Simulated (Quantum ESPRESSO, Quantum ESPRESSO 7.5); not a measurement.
# Al2O3(0001), one Al layer on each face, stepped through the number of units

Aim: how the results for Al2O3(0001), one Al layer on each face change with the number of units.

Method: plane-wave DFT, PBE, GBRV ultrasoft pseudopotentials, in Quantum ESPRESSO 7.5.

## Step 1: The structure

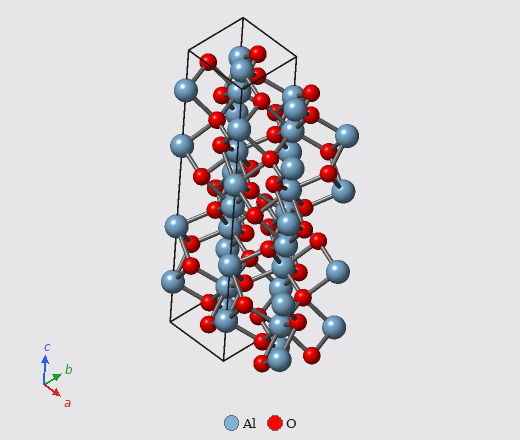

The starting structure, seen from the side, with the c axis up (aluminium light blue, oxygen red). 2×1×1 cells are drawn. Some periodic images of atoms are drawn too.

Set-up: Free-standing symmetric slabs with 16 Å of vacuum in the starting cell; all atoms relax without a field to tight forces. A sawtooth field of 0.1 V/Å with dipole correction is then applied with the ions held (f1) and with the ions free (r1). Fixed occupations. The slabs take the lattice constants of the bulk relaxed by the same program.

## Step 2: Variable-cell relaxation of the reference

The bulk crystal is relaxed in cell and atoms; the members are built on its lattice constants.

Contents of ref.vc.in:

```
&control
  prefix = 'ref.vc'
  outdir = './out'
  pseudo_dir = './pseudo'
  nstep = 40
  forc_conv_thr = 0.0003
  calculation = 'vc-relax'
/
&system
  ibrav = 0
  nat = 30
  ntyp = 2
  ecutwfc = 50
  ecutrho = 250
  occupations = 'smearing'
  smearing = 'fd'
  degauss = 0.002
/
&electrons
  conv_thr = 1e-09
  mixing_beta = 0.4
  electron_maxstep = 120
/
&ions
/
&cell
  press_conv_thr = 0.3
/
ATOMIC_SPECIES
  Al  26.9815  al_pbe_v1.uspp.F.UPF
  O   15.9990  o_pbe_v1.2.uspp.F.UPF
CELL_PARAMETERS angstrom
  4.81000000000000 0.00000000000000 0.00000000000000
  -2.40500000000000 4.16558219220315 0.00000000000000
  0.00000000000000 0.00000000000000 13.12000000000000
ATOMIC_POSITIONS crystal
  Al  0.000000000000 0.000000000000 0.352000000000
  Al  0.000000000000 0.000000000000 0.148000000000
  Al  0.666666666667 0.333333333333 0.685333333333
  Al  0.666666666667 0.333333333333 0.481333333333
  Al  0.333333333333 0.666666666667 0.018666666667
  Al  0.333333333333 0.666666666667 0.814666666667
  Al  0.000000000000 0.000000000000 0.648000000000
  Al  0.000000000000 0.000000000000 0.852000000000
  Al  0.666666666667 0.333333333333 0.981333333333
  Al  0.666666666667 0.333333333333 0.185333333333
  Al  0.333333333333 0.666666666667 0.314666666667
  Al  0.333333333333 0.666666666667 0.518666666667
  O   0.306000000000 0.000000000000 0.250000000000
  O   0.000000000000 0.306000000000 0.250000000000
  O   0.694000000000 0.694000000000 0.250000000000
  O   0.972666666667 0.333333333333 0.583333333333
  O   0.666666666667 0.639333333333 0.583333333333
  O   0.360666666667 0.027333333333 0.583333333333
  O   0.639333333333 0.666666666667 0.916666666667
  O   0.333333333333 0.972666666667 0.916666666667
  O   0.027333333333 0.360666666667 0.916666666667
  O   0.694000000000 0.000000000000 0.750000000000
  O   0.000000000000 0.694000000000 0.750000000000
  O   0.306000000000 0.306000000000 0.750000000000
  O   0.360666666667 0.333333333333 0.083333333333
  O   0.666666666667 0.027333333333 0.083333333333
  O   0.972666666667 0.639333333333 0.083333333333
  O   0.027333333333 0.666666666667 0.416666666667
  O   0.333333333333 0.360666666667 0.416666666667
  O   0.639333333333 0.972666666667 0.416666666667
K_POINTS automatic
  6 6 2 0 0 0
```

The run is started by

```
> OMP_NUM_THREADS=1 mpirun -n 8 pw.x -nk 4 -in ref.vc.in > ref.vc.out
```

Output:

```text
Program PWSCF v.7.5 starts
[citation notice left out]

     Parallel version (MPI & OpenMP), running on       8 processor cores
     Number of MPI processes:                 8
     Threads/MPI process:                     1

     MPI processes distributed on     1 nodes
[...]
Current dimensions of program PWSCF are:
     Max number of different atomic species (ntypx) = 10
     Max number of k-points (npk) =  40000
     Max angular momentum in pseudopotentials (lmaxx) =  4
     Found identity + ( -0.3333  0.3333  0.3333) symmetry
     This is a supercell, fractional translations are disabled
     Message from routine setup:
     using ibrav=0 with symmetry is DISCOURAGED, use correct ibrav instead

     K-points division:     npool     =       4
     R & G space division:  proc/nbgrp/npool/nimage =       2
     Subspace diagonalization in iterative solution of the eigenvalue problem:
     a serial algorithm will be used

     Parallelization info
     --------------------
     sticks:   dense  smooth     PW     G-vecs:    dense   smooth      PW
     Min         708     573    156                59206    42435    6414
     Max         709     574    157                59215    42438    6425
     Sum        1417    1147    313               118421    84873   12839

     Using Slab Decomposition

     bravais-lattice index     =            0
     lattice parameter (alat)  =       9.0896  a.u.
     unit-cell volume          =    1773.9902 (a.u.)^3
     number of atoms/cell      =           30
     number of atomic types    =            2
     number of electrons       =       144.00
     number of Kohn-Sham states=           86
     kinetic-energy cutoff     =      50.0000  Ry
     charge density cutoff     =     250.0000  Ry
     scf convergence threshold =      1.0E-09
     mixing beta               =       0.4000
     number of iterations used =            8  plain     mixing
     energy convergence thresh.=      1.0E-04
     force convergence thresh. =      3.0E-04
     press convergence thresh. =      3.0E-01
     Exchange-correlation= SLA  PW   PBE  PBE
                           (   1   4   3   4   0   0   0)
     nstep                     =           40

     celldm(1)=   9.089583  celldm(2)=   0.000000  celldm(3)=   0.000000
     celldm(4)=   0.000000  celldm(5)=   0.000000  celldm(6)=   0.000000

     crystal axes: (cart. coord. in units of alat)
               a(1) = (   1.000000   0.000000   0.000000 )
               a(2) = (  -0.500000   0.866025   0.000000 )
               a(3) = (   0.000000   0.000000   2.727651 )

     reciprocal axes: (cart. coord. in units 2 pi/alat)
               b(1) = (  1.000000  0.577350 -0.000000 )
               b(2) = (  0.000000  1.154701  0.000000 )
               b(3) = (  0.000000 -0.000000  0.366616 )

     PseudoPot. # 1 for Al read from file:
     ./pseudo/al_pbe_v1.uspp.F.UPF
     Pseudo is Ultrasoft + core correction, Zval =  3.0
     Generated by new atomic code, or converted to UPF format
     Using radial grid of  893 points,  3 beta functions with:
                l(1) =   0
                l(2) =   1
                l(3) =   2
     Q(r) pseudized with  8 coefficients,  rinner =    0.900   0.900   0.900
                                                       0.900   0.900

     PseudoPot. # 2 for O  read from file:
     ./pseudo/o_pbe_v1.2.uspp.F.UPF
     Pseudo is Ultrasoft + core correction, Zval =  6.0
     Generated by new atomic code, or converted to UPF format
     Using radial grid of  737 points,  5 beta functions with:
                l(1) =   0
                l(2) =   0
                l(3) =   1
                l(4) =   1
                l(5) =   2
     Q(r) pseudized with  8 coefficients,  rinner =    0.900   0.900   0.900
                                                       0.900   0.900

     atomic species   valence    mass     pseudopotential
     Al                3.00    26.98150     Al( 1.00)
     O                 6.00    15.99900     O ( 1.00)

      6 Sym. Ops., with inversion, found

   Cartesian axes

     site n.     atom                  positions (alat units)
         1        Al     tau(   1) = (   0.0000000   0.0000000   0.9601331  )
         2        Al     tau(   2) = (   0.0000000   0.0000000   0.4036923  )
         3        Al     tau(   3) = (   0.5000000   0.2886751   1.8693500  )
         4        Al     tau(   4) = (   0.5000000   0.2886751   1.3129092  )
         5        Al     tau(   5) = (  -0.0000000   0.5773503   0.0509161  )
         6        Al     tau(   6) = (  -0.0000000   0.5773503   2.2221261  )
         7        Al     tau(   7) = (   0.0000000   0.0000000   1.7675177  )
         8        Al     tau(   8) = (   0.0000000   0.0000000   2.3239584  )
         9        Al     tau(   9) = (   0.5000000   0.2886751   2.6767346  )
        10        Al     tau(  10) = (   0.5000000   0.2886751   0.5055246  )
        11        Al     tau(  11) = (  -0.0000000   0.5773503   0.8583008  )
        12        Al     tau(  12) = (  -0.0000000   0.5773503   1.4147415  )
        13        O      tau(  13) = (   0.3060000   0.0000000   0.6819127  )
        14        O      tau(  14) = (  -0.1530000   0.2650038   0.6819127  )
        15        O      tau(  15) = (   0.3470000   0.6010216   0.6819127  )
        16        O      tau(  16) = (   0.8060000   0.2886751   1.5911296  )
        17        O      tau(  17) = (   0.3470000   0.5536789   1.5911296  )
        18        O      tau(  18) = (   0.3470000   0.0236714   1.5911296  )
        19        O      tau(  19) = (   0.3060000   0.5773503   2.5003465  )
        20        O      tau(  20) = (  -0.1530000   0.8423540   2.5003465  )
        21        O      tau(  21) = (  -0.1530000   0.3123465   2.5003465  )
        22        O      tau(  22) = (   0.6940000   0.0000000   2.0457380  )
        23        O      tau(  23) = (  -0.3470000   0.6010216   2.0457380  )
        24        O      tau(  24) = (   0.1530000   0.2650038   2.0457380  )
        25        O      tau(  25) = (   0.1940000   0.2886751   0.2273042  )
        26        O      tau(  26) = (   0.6530000   0.0236714   0.2273042  )
        27        O      tau(  27) = (   0.6530000   0.5536789   0.2273042  )
        28        O      tau(  28) = (  -0.3060000   0.5773503   1.1365211  )
        29        O      tau(  29) = (   0.1530000   0.3123465   1.1365211  )
        30        O      tau(  30) = (   0.1530000   0.8423540   1.1365211  )

     number of k points=    16  Fermi-Dirac smearing, width (Ry)=  0.0020
                       cart. coord. in units 2pi/alat
[...]
6.0113   6.0830   6.0830   6.8264   6.8264   6.8264   6.8264   6.8325
     6.8325   7.1085   7.1085   7.1085   7.1085   7.2470   7.2470   7.2791
    13.0875  14.6262  14.6262  16.0932  16.0932  16.1499  17.4943  17.5191
    17.5191  18.5093  18.5093  18.5328  18.5328  18.6355

          k =-0.0000-0.0000-0.1830 ( 10568 PWs)   bands (ev):

   -11.5867 -11.5867 -10.7471 -10.7471  -9.6776  -9.6775  -9.1908  -9.1908
    -9.1908  -9.1908  -9.0605  -9.0605  -9.0605  -9.0605  -8.9009  -8.9009
    -8.9009  -8.9009   0.9074   0.9075   1.5256   1.5257   1.8137   1.8137
     2.0017   2.0017   2.0018   2.0018   2.7093   2.7093   2.9950   2.9950
     2.9950   2.9950   3.2814   3.2814   3.3484   3.3484   3.3484   3.3484
     4.2634   4.2634   4.5088   4.5088   5.1003   5.1003   5.3719   5.3719
     5.3719   5.3719   5.3859   5.3859   5.3859   5.3859   6.2172   6.2172
     6.2173   6.2173   6.7203   6.7203   6.8429   6.8429   6.8429   6.8429
     6.9367   6.9367   6.9367   6.9367   7.2282   7.2282   7.2282   7.2282
    13.5892  13.5892  15.5837  15.5837  16.1746  16.1746  17.4318  17.4318
    18.0150  18.0150  18.6323  18.6324  18.6459  18.6459

          k =-0.0000 0.1923-0.0000 ( 10606 PWs)   bands (ev):

   -11.5784 -11.1405 -11.1384 -10.1067 -10.0925  -9.5156  -9.4206  -9.3449
    -9.2668  -9.2593  -9.2210  -9.1590  -9.0707  -9.0312  -8.9189  -8.9086
    -8.8549  -8.8500   0.6575   1.2442   1.4662   1.6015   1.6556   1.7488
     1.7568   1.7814   1.9952   2.4798   2.4944   2.6785   2.7308   2.8454
     2.9303   2.9850   3.4556   3.5169   3.6526   3.7936   3.9862   4.2687
     4.3126   4.6102   4.6725   4.7228   4.7573   4.9050   5.0036   5.2324
     5.3822   5.5246   5.6479   5.6681   5.6997   5.7126   5.9558   5.9628
     6.0958   6.1146   6.2867   6.4659   6.4867   6.6069   6.6309   6.6592
     6.8059   6.8856   6.9674   6.9728   7.0142   7.0326   7.2406   7.2471
    13.6698  15.0292  15.0301  16.5350  16.5367  16.6373  17.0923  17.6307
    17.6994  17.7212  18.0833  18.1747  18.3186  18.3608

          k =-0.0000 0.1923-0.1830 ( 10578 PWs)   bands (ev):

   -11.4654 -11.4646 -10.6538 -10.6485  -9.6805  -9.6395  -9.3659  -9.3634
    -9.3371  -9.2735  -9.1975  -9.1549  -9.0589  -9.0234  -8.9553  -8.9053
    -8.8455  -8.8454   0.9683   0.9887   1.2907   1.3760   1.6262   1.6571
     1.8372   1.8962   2.4311   2.5092   2.5377   2.5539   2.6504   2.7211
     3.1482   3.1614   3.3946   3.4829   3.6330   3.8369   3.8417   3.8445
     4.5880   4.6947   4.7148   4.7462   4.8809   4.9297   4.9742   5.0393
     5.0870   5.4971   5.6162   5.7562   5.7674   5.9527   5.9807   5.9979
     6.0481   6.0551   6.3180   6.5256   6.5455   6.6336   6.6835   6.7153
     6.7669   6.8031   6.8421   6.8537   7.0740   7.1462   7.1665   7.2141
    14.0903  14.0921  15.9733  15.9752  16.6493  16.6554  17.2180  17.3325
    17.7943  17.8882  18.0316  18.0908  18.4334  18.4636

          k =-0.0000 0.3845-0.0000 ( 10596 PWs)   bands (ev):

   -11.2236 -10.8412 -10.8156 -10.1819  -9.8931  -9.8484  -9.6470  -9.6324
    -9.4983  -9.3647  -9.3165  -9.1800  -9.1649  -9.0928  -9.0312  -8.9753
    -8.8487  -8.8225   0.8429   1.1855   1.3339   1.3641   1.5157   1.5515
     1.6799   2.0577   2.2668   2.3215   2.7921   2.8664   3.0140   3.0521
     3.0868   3.3019   3.4277   3.7320   3.9279   4.0618   4.3289   4.5550
     4.6763   4.6879   4.7906   4.9378   5.0851   5.0926   5.0929   5.2234
     5.3143   5.4582   5.6240   5.6331   5.6681   5.7433   5.7636   5.7911
     5.9626   6.0034   6.0365   6.1263   6.3037   6.3864   6.4382   6.5816
     6.6511   6.7621   6.7881   6.8257   6.8775   6.8921   7.1160   7.1435
    14.9150  15.8799  15.8893  16.4884  16.6637  17.2187  17.2523  17.3066
    17.4350  17.4873  17.5402  17.6890  17.6905  17.8472

          k =-0.0000 0.3845-0.1830 ( 10592 PWs)   bands (ev):

   -11.1244 -11.1162 -10.4560 -10.3723 -10.0381  -9.7799  -9.6659  -9.4921
    -9.4495  -9.3563  -9.3063  -9.2656  -9.1963  -9.1453  -8.9930  -8.9021
    -8.8624  -8.8566   0.9707   1.1079   1.2426   1.3109   1.3361   1.6638
     1.9823   2.1621   2.2079   2.4468   2.4708   2.5117   2.9014   3.1750
     3.3355   3.3536   3.6865   3.7751   3.8794   4.0050   4.3657   4.5256
     4.5386   4.7566   4.8598   4.8886   4.9255   5.0799   5.0890   5.1664
     5.2398   5.4752   5.5021   5.5582   5.6872   5.7415   5.8352   5.9197
     6.0062   6.0430   6.1966   6.2986   6.2997   6.3787   6.4546   6.5285
     6.6242   6.6658   6.6855   6.7399   7.0144   7.0158   7.0180   7.0922
    15.1757  15.1917  16.7157  16.7267  16.7428  16.8890  16.9298  17.1075
    17.2648  17.4635  17.5522  17.6127  17.6299  17.8800

[...]
the Fermi energy is    11.1947 ev

!    total energy              =    -665.81546718 Ry
     estimated scf accuracy    <          4.1E-12 Ry
     smearing contrib. (-TS)   =       0.00000000 Ry
     internal energy E=F+TS    =    -665.81546718 Ry

     The total energy is F=E-TS. E is the sum of the following terms:
     one-electron contribution =    -121.20392220 Ry
     hartree contribution      =     165.15797177 Ry
     xc contribution           =    -187.05995836 Ry
     ewald contribution        =    -522.70955840 Ry

     convergence has been achieved in   5 iterations

     Forces acting on atoms (cartesian axes, Ry/au):

     atom    1 type  1   force =     0.00000000   -0.00000000    0.00005176
     atom    2 type  1   force =    -0.00000000   -0.00000000   -0.00005525
     atom    3 type  1   force =     0.00000000   -0.00000000    0.00005435
     atom    4 type  1   force =    -0.00000000   -0.00000000   -0.00005261
     atom    5 type  1   force =     0.00000000    0.00000000    0.00005441
     atom    6 type  1   force =    -0.00000000   -0.00000000   -0.00005266
     atom    7 type  1   force =    -0.00000000    0.00000000   -0.00005176
     atom    8 type  1   force =     0.00000000    0.00000000    0.00005525
     atom    9 type  1   force =    -0.00000000   -0.00000000   -0.00005441
     atom   10 type  1   force =     0.00000000    0.00000000    0.00005266
     atom   11 type  1   force =    -0.00000000    0.00000000   -0.00005435
     atom   12 type  1   force =     0.00000000    0.00000000    0.00005261
     atom   13 type  2   force =    -0.00008944   -0.00000041   -0.00000149
     atom   14 type  2   force =     0.00004507   -0.00007725   -0.00000149
     atom   15 type  2   force =     0.00004437    0.00007766   -0.00000149
     atom   16 type  2   force =    -0.00008921    0.00000020    0.00000074
     atom   17 type  2   force =     0.00004443   -0.00007736    0.00000074
     atom   18 type  2   force =     0.00004478    0.00007716    0.00000074
     atom   19 type  2   force =    -0.00008967    0.00000020    0.00000074
     atom   20 type  2   force =     0.00004466   -0.00007776    0.00000074
     atom   21 type  2   force =     0.00004501    0.00007756    0.00000074
     atom   22 type  2   force =     0.00008944    0.00000041    0.00000149
     atom   23 type  2   force =    -0.00004507    0.00007725    0.00000149
     atom   24 type  2   force =    -0.00004437   -0.00007766    0.00000149
     atom   25 type  2   force =     0.00008967   -0.00000020   -0.00000074
     atom   26 type  2   force =    -0.00004466    0.00007776   -0.00000074
     atom   27 type  2   force =    -0.00004501   -0.00007756   -0.00000074
     atom   28 type  2   force =     0.00008921   -0.00000020   -0.00000074
     atom   29 type  2   force =    -0.00004443    0.00007736   -0.00000074
     atom   30 type  2   force =    -0.00004478   -0.00007716   -0.00000074

     Total force =     0.000422     Total SCF correction =     0.000000

     Computing stress (Cartesian axis) and pressure

          total   stress  (Ry/bohr**3)                   (kbar)     P=        0.09
   0.00000146   0.00000000  -0.00000000            0.21        0.00       -0.00
  -0.00000000   0.00000146  -0.00000000           -0.00        0.21       -0.00
  -0.00000000  -0.00000000  -0.00000107           -0.00       -0.00       -0.16

     Energy err
```

Run time: 12 min. Hardware: 8 MPI ranks of Arm Neoverse N1, shared host; peak memory 1.4 GiB; 1.6 h of CPU time.

The steps of the relaxation:

```
step  energy less that of the first step (eV)  largest force (eV/Å)  volume (Å³)
   1                                   0.0000                0.0468       262.88
   2                                  -0.0029                0.0288       263.96
   3                                  -0.0031                0.0175       263.83
   4                                  -0.0033                0.0041       263.77
   5                                  -0.0033                0.0023       263.78
   6                                  -0.0049                0.0023       263.78
```

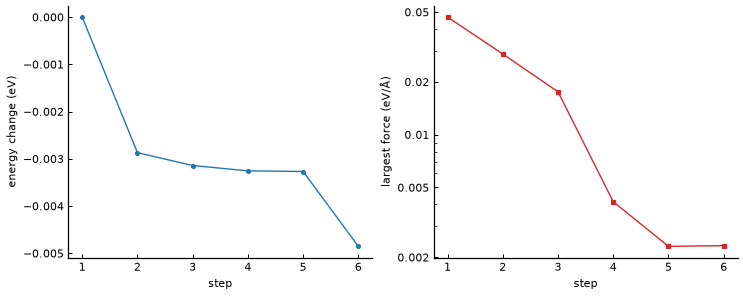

Energy and largest force along the relaxation.

| conventional cell, symmetrised | before | after | change |
| --- | --- | --- | --- |
| a (Å) | 4.810 | 4.815 | +0.1 % |
| b (Å) | 4.810 | 4.815 | +0.1 % |
| c (Å) | 13.120 | 13.139 | +0.1 % |
| volume (Å³/atom) | 8.76 | 8.79 | +0.3 % |

 The last row is no step: it is a fresh SCF in the final cell with a new plane-wave basis, -2 meV from the row before.

This step gave:

- free energy: -9058.8825 eV
- Fermi energy: 11.19 eV

(Continued in part 2 of 13.)

[Logs are printed without paths, hosts, clocks, repeated set-up lines and the standing remarks that a program may print on its own settings, such as how far it seeks lower states.]

[Hosts, paths, dates, database ids (printed as entryN), source tags and the programs' standing remarks are cut or masked in the printed files.]

[Maps of the electrostatic potential energy from the unnamed code leave out the sawtooth potential of an applied field or a dipole correction, so their vacuum need not be flat; planar profiles and work functions include it.]
